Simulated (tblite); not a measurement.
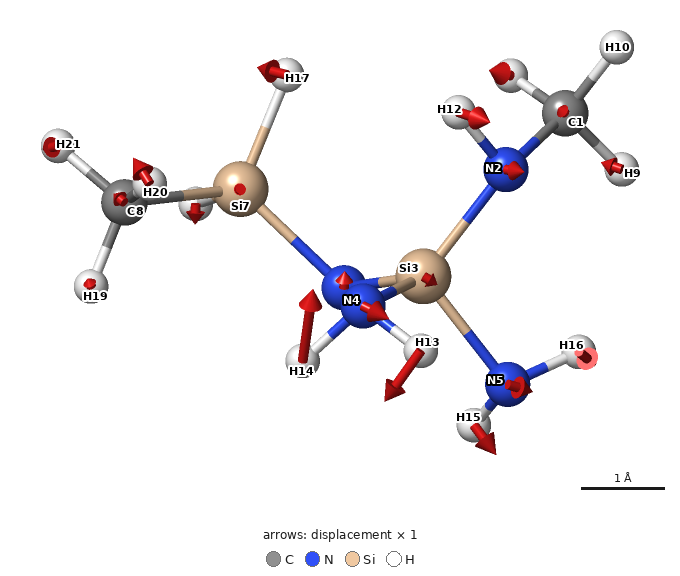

A relaxation of C₂H₁₃N₄Si₂ (charge −1). The starting structure is drawn; red arrows show the displacements, at their true length. The two geometries are superimposed by the best rigid fit.

Style: ball-and-stick. Shown at a tilt.

Theory: GFN2-xTB geometry optimisation, gas phase in tblite 0.8.0. 

> Which element moves most?

Hydrogen: up to 1.05 Å, against 0.40 Å for nitrogen.

> What happened in the run?

The energy falls by 35.8 kcal/mol in 163 geometry steps. The largest move after the best rigid fit is that of an H atom, 1.05 Å. Largest moves by element: H 1.05 Å, N 0.40 Å, C 0.21 Å, Si 0.20 Å. Some distances before and after: N–Si 1.652 → 1.772 Å, N–Si 1.744 → 1.663 Å, C–Si 1.845 → 1.920 Å, N–Si 1.662 → 1.683 Å. Bond angles that change, for instance: Si–N–Si 116.9° → 138.7°, C–N–Si 126.0° → 115.4°, Si–N–H 101.3° → 111.0°. Among other motions, groups turn about N–Si by about 60°.

A run of the GFN2-xTB geometry optimisation behind this (21 atoms in its input) took 2.6 s of wall time on one thread of Intel Xeon, with a peak memory of 0.18 GiB. The host was shared with other jobs, which can slow a run.
